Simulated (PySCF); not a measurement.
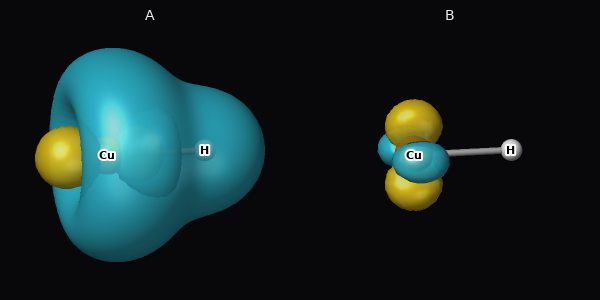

Figure. CuH (charge −1, doublet). Two frontier α-spin orbitals, each drawn at the value that holds 80 % of its norm (yellow and cyan are the two phases), in no order; of a degenerate pair one member is drawn.

Theory: PBE0/aug-cc-pVDZ(-PP), non-relativistic Hamiltonian with scalar-relativistic core potentials where named, at a bond length of 1.542 Å (PySCF).

Q: Label each orbital by symmetry, say whether it is occupied, and order them by energy.

A: Orbital B: δ, occupied in this spin, −2.06 eV; almost wholly on Cu.
Orbital A: σ, occupied in this spin, −1.44 eV; mainly on Cu (85 %).
